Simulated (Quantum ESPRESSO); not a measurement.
# Complex bands of CdF2 (fluorite type) under compression and tension, part 3 of 4

Wanted: energy, gap and decay constants of CdF2 (fluorite type) over a range of lattice constants.

Quantum ESPRESSO 7.5; plane-wave DFT, PBE, GBRV ultrasoft pseudopotentials.

So far: Set-up; Self-consistent run, a = 5.152 Å; Complex band structure, a = 5.152 Å; Ground state, a = 5.317 Å.

**5. Complex bands with pwcond.x, a = 5.317 Å**

Level of this step: complex band structure by pwcond; plane-wave DFT, PBE, GBRV ultrasoft pseudopotentials (Quantum ESPRESSO).

a1.cbs.in

```
&inputcond
  outdir = './out'
  prefixl = 'a1.scf'
  band_file = 'a1.cbs'
  ikind = 0
  ewind = 4.0
  epsproj = 1e-05
  nz1 = 7
  energy0 = 9.99
  denergy = -0.37
/
3
  0.00000000 0.00000000 1.00000000
  0.50000000 0.00000000 1.00000000
  0.50000000 0.50000000 1.00000000
31
```

Run with:

```console
$ OMP_NUM_THREADS=1 mpirun -n 4 pwcond.x -in a1.cbs.in > a1.cbs.out
```

The program printed:

```text
[banner, memory and clock lines left out]
Program PWCOND v.7.5 starts
[citation notice left out]

[...]
./out/a1.scf.save/

[...]
negative rho (up, down):  4.388E-02 0.000E+00
     Reading collected, re-writing distributed wavefunctions

===== INPUT FILE containing the left lead =====

     GEOMETRY:

     lattice parameter (alat)  =       7.1048  a.u.
     the volume                =     507.1852 (a.u.)^3
     the cross section         =      50.4779 (a.u.)^2
     l of the unit cell        =       1.4142 (alat)
[...]
Right moving states:
   k1(2pi/a)   k2(2pi/a)   E-Ef (eV)
  -0.2965125   0.0000000  -0.7400000
  -0.2965125   0.0000000  -0.7400000
 Left moving states:
   k1(2pi/a)   k2(2pi/a)   E-Ef (eV)
   0.2965125   0.0000000  -0.7400000
   0.2965125   0.0000000  -0.7400000

---  E-Ef =   -1.1100000  k =    0.5000000   0.5000000
---  ie =         31  ik =          3
 Nchannels of the left tip =            2
 Right moving states:
   k1(2pi/a)   k2(2pi/a)   E-Ef (eV)
  -0.3861517   0.0000000  -1.1100000
  -0.3861517   0.0000000  -1.1100000
 Left moving states:
   k1(2pi/a)   k2(2pi/a)   E-Ef (eV)
   0.3861517   0.0000000  -1.1100000
   0.3861517   0.0000000  -1.1100000

[...]
```

Run time: 50 s. Hardware: 4 MPI ranks of Intel Xeon 6975P-C (Granite Rapids), shared host; peak memory 0.31 GiB; 3.3 min of CPU time.

Read from the output:

| Quantity | Value |
| --- | --- |
| peak of the smallest κ at the zone centre | 0.334 Å⁻¹ |
| peak of the smallest κ at (1/2, 0) | 0.65 Å⁻¹ |

K across = (0, 0) in the cell's reciprocal vectors; values within 0.0025 1/Å of each other count once, columns are sorted by size at each energy, a dash where no further value was kept. Im kz of the slowest decaying states against energy, zero at the highest filled level of the SCF mesh:

| energy (eV) | decay 1 (Å⁻¹) | decay 2 (Å⁻¹) | decay 3 (Å⁻¹) |
| --- | --- | --- | --- |
| -1.11 | 0.57 | 0.628 | 1.16 |
| 0.00 | 0.299 | 0.308 | 0.445 |
| 1.11 | 0.334 | 0.65 | 0.895 |
| 1.85 | 0.307 | 0.725 | 1.02 |
| 2.96 | 0.15 | 0.798 | 1.02 |
| 4.07 | 0.838 | 1.02 | 1.14 |
| 5.18 | 0.855 | 1.02 | 1.13 |
| 5.92 | 0.856 | 1.01 | 1.12 |
| 7.03 | 0.842 | 1.01 | 1.11 |
| 8.14 | 0.809 | 0.969 | 0.993 |
| 8.88 | 0.164 | 0.625 | 0.776 |

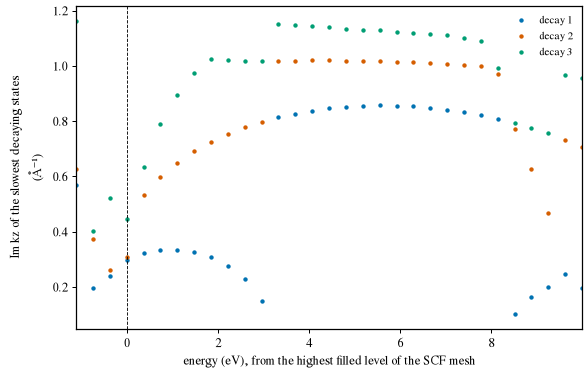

Im kz of the slowest decaying states against energy.

**6. Ground state, a = 5.481 Å**

a2.scf.in

```
&control
  prefix = 'a2.scf'
  outdir = './out'
  pseudo_dir = './pseudo'
  calculation = 'scf'
  tprnfor = .true.
/
&system
  ibrav = 0
  nat = 6
  ntyp = 2
  ecutwfc = 40
  ecutrho = 200
  occupations = 'fixed'
  nbnd = 30
/
&electrons
  conv_thr = 1e-09
  mixing_beta = 0.6
  electron_maxstep = 120
/
ATOMIC_SPECIES
  Cd  112.4140  cd_pbe_v1.uspp.F.UPF
  F   18.9984  f_pbe_v1.4.uspp.F.UPF
CELL_PARAMETERS angstrom
  3.87565226768347 0.00000000000000 0.00000000000000
  0.00000000000000 3.87565226768347 0.00000000000000
  0.00000000000000 0.00000000000000 5.48100000000000
ATOMIC_POSITIONS crystal
  Cd  0.000000000000 0.000000000000 0.000000000000
  F   0.500000000000 0.000000000000 0.250000000000
  F   0.000000000000 0.500000000000 0.250000000000
  Cd  0.500000000000 0.500000000000 0.500000000000
  F   0.500000000000 0.000000000000 0.750000000000
  F   0.000000000000 0.500000000000 0.750000000000
K_POINTS automatic
  6 6 6 0 0 0
```

Run with:

```console
$ OMP_NUM_THREADS=1 mpirun -n 4 pw.x -nk 4 -in a2.scf.in > a2.scf.out
```

The program printed:

```text
[banner, memory and clock lines left out]
Program PWSCF v.7.5 starts
[...]
Message from routine setup:
[...]
number of electrons       =        52.00
     number of Kohn-Sham states=           30
     kinetic-energy cutoff     =      40.0000  Ry
     charge density cutoff     =     200.0000  Ry
[...]
number of k points=    40
[...]
Dense  grid:    26523 G-vectors     FFT dimensions: (  36,  36,  48)
[...]
negative rho (up, down):  3.999E-02 0.000E+00
     Starting wfcs are   34 randomized atomic wfcs
[...]
negative rho (up, down):  3.959E-02 0.000E+00
[...]
estimated scf accuracy    <       0.24285737 Ry
[...]
negative rho (up, down):  3.991E-02 0.000E+00
[...]
estimated scf accuracy    <       0.14518220 Ry
[...]
negative rho (up, down):  3.994E-02 0.000E+00
[...]
estimated scf accuracy    <       0.00382724 Ry
[...]
negative rho (up, down):  3.993E-02 0.000E+00
[...]
estimated scf accuracy    <       0.00019890 Ry
[...]
negative rho (up, down):  3.995E-02 0.000E+00
[...]
estimated scf accuracy    <       0.00001578 Ry
[...]
negative rho (up, down):  3.996E-02 0.000E+00
[...]
estimated scf accuracy    <       0.00000047 Ry
[...]
negative rho (up, down):  3.996E-02 0.000E+00
[...]
estimated scf accuracy    <       0.00000004 Ry
[...]
negative rho (up, down):  3.997E-02 0.000E+00
[...]
estimated scf accuracy    <          8.3E-09 Ry
[...]
negative rho (up, down):  3.997E-02 0.000E+00
[...]
highest occupied, lowest unoccupied level (ev):     4.1107    6.9885
!    total energy              =    -424.24224890 Ry
     estimated scf accuracy    <          8.4E-11 Ry
[...]
one-electron contribution =    -128.01503387 Ry
     hartree contribution      =     107.08324928 Ry
     xc contribution           =    -116.41339849 Ry
     ewald contribution        =    -286.89706582 Ry
     convergence has been achieved in   9 iterations
     negative rho (up, down):  3.997E-02 0.000E+00
[...]
Total force =     0.000000     Total SCF correction =     0.000001
[...]
```

Elapsed: 8.9 s, on 4 MPI ranks; peak memory 0.4 GiB.

Numbers from this step:

| Quantity | Value |
| --- | --- |
| free energy | -5772.1098 eV |
| valence top, on the run's zero | 4.111 eV |
| conduction bottom, on the run's zero | 6.989 eV |
| gap by band count | 2.878 eV |

The run needed 9 iterations to bring the estimated error under 1e-09 Ry.

**7. Complex band structure, a = 5.481 Å**

a2.cbs.in is the input of step 5 with these lines changed:

```diff
@@ -2,4 +2,4 @@
   outdir = './out'
-  prefixl = 'a1.scf'
-  band_file = 'a1.cbs'
+  prefixl = 'a2.scf'
+  band_file = 'a2.cbs'
   ikind = 0
```

Run with:

```console
$ OMP_NUM_THREADS=1 mpirun -n 4 pwcond.x -in a2.cbs.in > a2.cbs.out
```

The program printed:

```text
[banner, memory and clock lines left out]
Program PWCOND v.7.5 starts
[citation notice left out]

[...]
./out/a2.scf.save/

[...]
negative rho (up, down):  3.997E-02 0.000E+00
     Reading collected, re-writing distributed wavefunctions

===== INPUT FILE containing the left lead =====

     GEOMETRY:

     lattice parameter (alat)  =       7.3239  a.u.
     the volume                =     555.5792 (a.u.)^3
     the cross section         =      53.6398 (a.u.)^2
     l of the unit cell        =       1.4142 (alat)
[...]
Right moving states:
   k1(2pi/a)   k2(2pi/a)   E-Ef (eV)
  -0.3212934   0.0000000  -0.7400000
  -0.3212934   0.0000000  -0.7400000
 Left moving states:
   k1(2pi/a)   k2(2pi/a)   E-Ef (eV)
   0.3212934   0.0000000  -0.7400000
   0.3212934   0.0000000  -0.7400000

---  E-Ef =   -1.1100000  k =    0.5000000   0.5000000
---  ie =         31  ik =          3
 Nchannels of the left tip =            2
 Right moving states:
   k1(2pi/a)   k2(2pi/a)   E-Ef (eV)
  -0.4194082   0.0000000  -1.1100000
  -0.4194082   0.0000000  -1.1100000
 Left moving states:
   k1(2pi/a)   k2(2pi/a)   E-Ef (eV)
   0.4194082   0.0000000  -1.1100000
   0.4194082   0.0000000  -1.1100000

[...]
```

Run time: 57 s. Hardware: 4 MPI ranks; peak memory 0.32 GiB; 3.8 min of CPU time.

Read from the output:

| Property | Result |
| --- | --- |
| peak of the smallest κ at the zone centre | 0.31 Å⁻¹ |
| energy of the peak at the zone centre | 0.74 eV |
| peak of the smallest κ at (1/2, 0) | 0.627 Å⁻¹ |

K across = (0, 0) in the cell's reciprocal vectors; values within 0.0025 1/Å of each other count once, columns are sorted by size at each energy, a dash where no further value was kept. Table of Im kz of the slowest decaying states by energy, zero at the highest filled level of the SCF mesh:

| energy (eV) | decay 1 (Å⁻¹) | decay 2 (Å⁻¹) | decay 3 (Å⁻¹) |
| --- | --- | --- | --- |
| -1.11 | 0.756 | 0.954 | 1.20 |
| 0.00 | 0.27 | 0.308 | 0.503 |
| 1.11 | 0.31 | 0.682 | 0.882 |
| 1.85 | 0.274 | 0.754 | 0.92 |
| 2.96 | 0.823 | 0.954 | 1.18 |
| 4.07 | 0.859 | 0.973 | 1.19 |
| 5.18 | 0.873 | 0.981 | 1.19 |
| 5.92 | 0.871 | 0.981 | 1.18 |
| 7.03 | 0.853 | 0.976 | 1.17 |
| 8.14 | 0.17 | 0.724 | 0.815 |
| 8.88 | 0.208 | 0.474 | 0.778 |

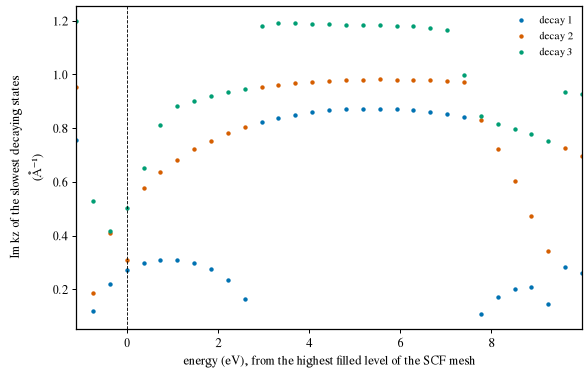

Im kz of the slowest decaying states against energy.

K across = (1/2, 0) in the cell's reciprocal vectors; values within 0.0025 1/Å of each other count once, columns are sorted by size at each energy, a dash where no further value was kept. Table of Im kz of the slowest decaying states by energy, zero at the highest filled level of the SCF mesh:

| energy (eV) | decay 1 (Å⁻¹) | decay 2 (Å⁻¹) | decay 3 (Å⁻¹) |
| --- | --- | --- | --- |
| -1.11 | 0.319 | 0.322 | 0.845 |
| -0.37 | 0.307 | 0.404 | 0.419 |
| 0.00 | 0.372 | 0.691 | 0.696 |
| 0.37 | 0.461 | 0.842 | 0.847 |
| 0.74 | 0.514 | 0.912 | - |
| 1.48 | 0.58 | 0.994 | 1.17 |
| 2.22 | 0.614 | 1.05 | 1.25 |
| 2.96 | 0.627 | 1.08 | 1.23 |
| 3.33 | 0.626 | 1.10 | 1.21 |
| 4.07 | 0.607 | 1.12 | 1.17 |
| 4.81 | 0.56 | 1.12 | 1.13 |
| 5.55 | 0.461 | 1.08 | 1.14 |
| 5.92 | 0.37 | 1.07 | 1.14 |
| 6.66 | 1.05 | 1.14 | 1.25 |
| 7.40 | 0.305 | 1.06 | 1.13 |
| 8.14 | 0.294 | 1.09 | - |
| 8.51 | 0.237 | 1.11 | 1.12 |
| 9.25 | 1.08 | 1.09 | 1.17 |
| 9.99 | 1.02 | 1.07 | 1.23 |

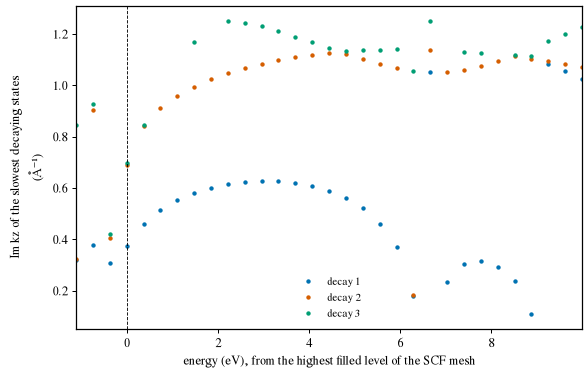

Im kz of the slowest decaying states, plotted against energy.

K across = (1/2, 1/2) in the cell's reciprocal vectors; values within 0.0025 1/Å of each other count once, columns are sorted by size at each energy, a dash where no further value was kept. Im kz of the slowest decaying states against energy, zero at the highest filled level of the SCF mesh:

| energy (eV) | decay 1 (Å⁻¹) | decay 2 (Å⁻¹) | decay 3 (Å⁻¹) |
| --- | --- | --- | --- |
| -1.11 | 0.775 | 1.11 | - |
| -0.37 | 0.223 | 0.231 | 1.19 |
| 0.00 | 0.12 | 1.10 | 1.34 |
| 0.74 | 0.354 | 0.851 | 0.854 |
| 1.48 | 0.455 | 1.01 | 1.06 |
| 2.22 | 0.515 | 0.995 | 1.19 |
| 3.33 | 0.564 | 0.968 | 1.32 |
| 4.07 | 0.576 | 0.944 | 1.39 |
| 4.81 | 0.575 | 0.913 | 1.44 |
| 5.55 | 0.561 | 0.869 | 1.36 |
| 6.66 | 0.514 | 0.749 | 1.23 |
| 7.40 | 0.46 | 0.484 | 1.14 |
| 8.14 | 0.38 | 0.68 | 1.03 |
| 9.25 | 0.124 | 0.814 | 0.946 |
| 9.99 | 0.67 | 1.03 | 1.20 |

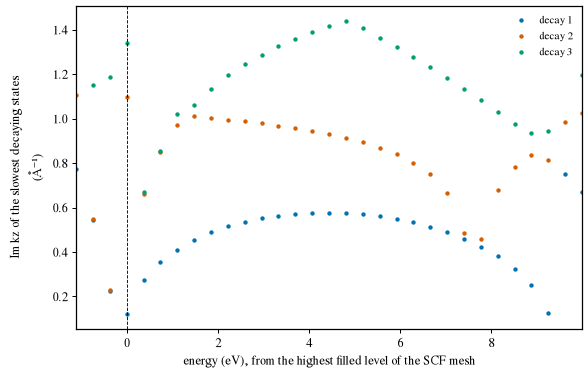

Im kz of the slowest decaying states against energy.

**8. SCF with pw.x, a = 5.646 Å**

a3.scf.in is the input of step 6 with these lines changed:

```diff
@@ -1,3 +1,3 @@
 &control
-  prefix = 'a2.scf'
+  prefix = 'a3.scf'
   outdir = './out'
@@ -25,5 +25,5 @@
 CELL_PARAMETERS angstrom
-  3.87565226768347 0.00000000000000 0.00000000000000
-  0.00000000000000 3.87565226768347 0.00000000000000
-  0.00000000000000 0.00000000000000 5.48100000000000
+  3.99232488657925 0.00000000000000 0.00000000000000
+  0.00000000000000 3.99232488657925 0.00000000000000
+  0.00000000000000 0.00000000000000 5.64600000000000
 ATOMIC_POSITIONS crystal
```

Run with:

```console
$ OMP_NUM_THREADS=1 mpirun -n 4 pw.x -nk 4 -in a3.scf.in > a3.scf.out
```

The program printed:

```text
[banner, memory and clock lines left out]
Program PWSCF v.7.5 starts
[...]
Message from routine setup:
[...]
number of electrons       =        52.00
     number of Kohn-Sham states=           30
     kinetic-energy cutoff     =      40.0000  Ry
     charge density cutoff     =     200.0000  Ry
[...]
number of k points=    40
[...]
Dense  grid:    28833 G-vectors     FFT dimensions: (  36,  36,  50)
[...]
negative rho (up, down):  4.074E-02 0.000E+00
     Starting wfcs are   34 randomized atomic wfcs
[...]
negative rho (up, down):  4.020E-02 0.000E+00
[...]
estimated scf accuracy    <       0.27419552 Ry
[...]
negative rho (up, down):  4.055E-02 0.000E+00
[...]
estimated scf accuracy    <       0.18668795 Ry
[...]
negative rho (up, down):  4.059E-02 0.000E+00
[...]
estimated scf accuracy    <       0.00471951 Ry
[...]
negative rho (up, down):  4.056E-02 0.000E+00
[...]
estimated scf accuracy    <       0.00023913 Ry
[...]
negative rho (up, down):  4.059E-02 0.000E+00
[...]
estimated scf accuracy    <       0.00000488 Ry
[...]
negative rho (up, down):  4.059E-02 0.000E+00
[...]
estimated scf accuracy    <       0.00000519 Ry
[...]
negative rho (up, down):  4.060E-02 0.000E+00
[...]
estimated scf accuracy    <       0.00000005 Ry
[...]
negative rho (up, down):  4.060E-02 0.000E+00
[...]
estimated scf accuracy    <       0.00000002 Ry
[...]
negative rho (up, down):  4.060E-02 0.000E+00
[...]
highest occupied, lowest unoccupied level (ev):     3.0479    5.6186
!    total energy              =    -424.23059625 Ry
     estimated scf accuracy    <          5.8E-10 Ry
[...]
one-electron contribution =    -141.17415334 Ry
     hartree contribution      =     111.66914203 Ry
     xc contribution           =    -116.21286482 Ry
     ewald contribution        =    -278.51272012 Ry
     convergence has been achieved in   9 iterations
     negative rho (up, down):  4.060E-02 0.000E+00
[...]
Total force =     0.000000     Total SCF correction =     0.000002
[...]
```

Elapsed: 8.6 s, on 4 MPI ranks; peak memory 0.41 GiB; 34 s of CPU time.

Numbers from this step:

* free energy: -5771.9513 eV
* valence top, on the run's zero: 3.048 eV
* conduction bottom, on the run's zero: 5.619 eV
* gap by band count: 2.571 eV

**9. Complex bands with pwcond.x, a = 5.646 Å**

a3.cbs.in is the input of step 7 with these lines changed:

```diff
@@ -2,4 +2,4 @@
   outdir = './out'
-  prefixl = 'a2.scf'
-  band_file = 'a2.cbs'
+  prefixl = 'a3.scf'
+  band_file = 'a3.cbs'
   ikind = 0
```

Run with:

```console
$ OMP_NUM_THREADS=1 mpirun -n 4 pwcond.x -in a3.cbs.in > a3.cbs.out
```

The program printed:

```text
[banner, memory and clock lines left out]
Program PWCOND v.7.5 starts
[citation notice left out]

[...]
./out/a3.scf.save/

[...]
negative rho (up, down):  4.060E-02 0.000E+00
     Reading collected, re-writing distributed wavefunctions

===== INPUT FILE containing the left lead =====

     GEOMETRY:

     lattice parameter (alat)  =       7.5444  a.u.
     the volume                =     607.2803 (a.u.)^3
     the cross section         =      56.9180 (a.u.)^2
     l of the unit cell        =       1.4142 (alat)
[...]
Right moving states:
   k1(2pi/a)   k2(2pi/a)   E-Ef (eV)
  -0.3504744   0.0000000  -0.7400000
  -0.3504744   0.0000000  -0.7400000
 Left moving states:
   k1(2pi/a)   k2(2pi/a)   E-Ef (eV)
   0.3504744   0.0000000  -0.7400000
   0.3504744   0.0000000  -0.7400000

---  E-Ef =   -1.1100000  k =    0.5000000   0.5000000
---  ie =         31  ik =          3
 Nchannels of the left tip =            2
 Right moving states:
   k1(2pi/a)   k2(2pi/a)   E-Ef (eV)
  -0.4601185   0.0000000  -1.1100000
  -0.4601185   0.0000000  -1.1100000
 Left moving states:
   k1(2pi/a)   k2(2pi/a)   E-Ef (eV)
   0.4601185   0.0000000  -1.1100000
   0.4601185   0.0000000  -1.1100000

[...]
```

Elapsed: 60 s, on 4 MPI ranks; peak memory 0.33 GiB.

This step gave:

```
peak of the smallest κ at the zone centre : 0.289 Å⁻¹
peak of the smallest κ at (1/2, 0)        : 0.607 Å⁻¹
```

K across = (0, 0) in the cell's reciprocal vectors; values within 0.0025 1/Å of each other count once, columns are sorted by size at each energy, a dash where no further value was kept. Im kz of the slowest decaying states against energy, zero at the highest filled level of the SCF mesh:

| energy (eV) | decay 1 (Å⁻¹) | decay 2 (Å⁻¹) | decay 3 (Å⁻¹) |
| --- | --- | --- | --- |
| -1.11 | 0.84 | 1.04 | 1.24 |
| -0.37 | 0.18 | 0.507 | 1.24 |
| 0.00 | 0.243 | 0.296 | 0.51 |
| 0.74 | 0.289 | 0.668 | 0.739 |
| 1.48 | 0.271 | 0.751 | 0.828 |
| 2.22 | 0.176 | 0.808 | 0.878 |
| 3.33 | 0.861 | 0.922 | 1.22 |
| 4.07 | 0.88 | 0.939 | 1.24 |
| 4.81 | 0.889 | 0.949 | 1.24 |
| 5.55 | 0.888 | 0.954 | 1.25 |
| 6.66 | 0.872 | 0.952 | 1.03 |
| 7.40 | 0.176 | 0.802 | 0.851 |
| 8.14 | 0.222 | 0.596 | 0.819 |
| 9.25 | 0.339 | 0.75 | 0.915 |
| 9.99 | 0.286 | 0.681 | 0.896 |

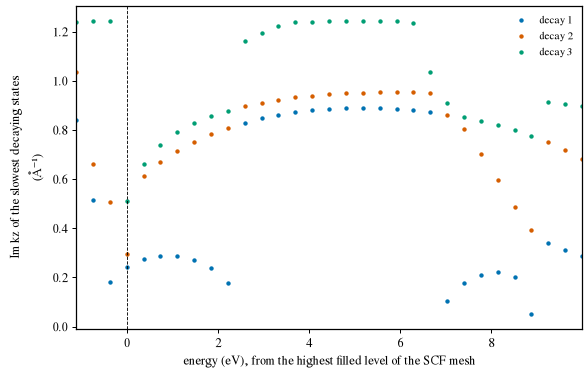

Im kz of the slowest decaying states against energy.

(Part 3 of 4 ends here.)

[Logs are printed without paths, hosts, clocks, repeated set-up lines and the standing remarks that a program may print on its own settings, such as how far it seeks lower states.]

[Hosts, paths, dates, database ids (printed as entryN), source tags and the programs' standing remarks are cut or masked in the printed files.]

[Maps of the electrostatic potential energy from the unnamed code leave out the sawtooth potential of an applied field or a dipole correction, so their vacuum need not be flat; planar profiles and work functions include it.]
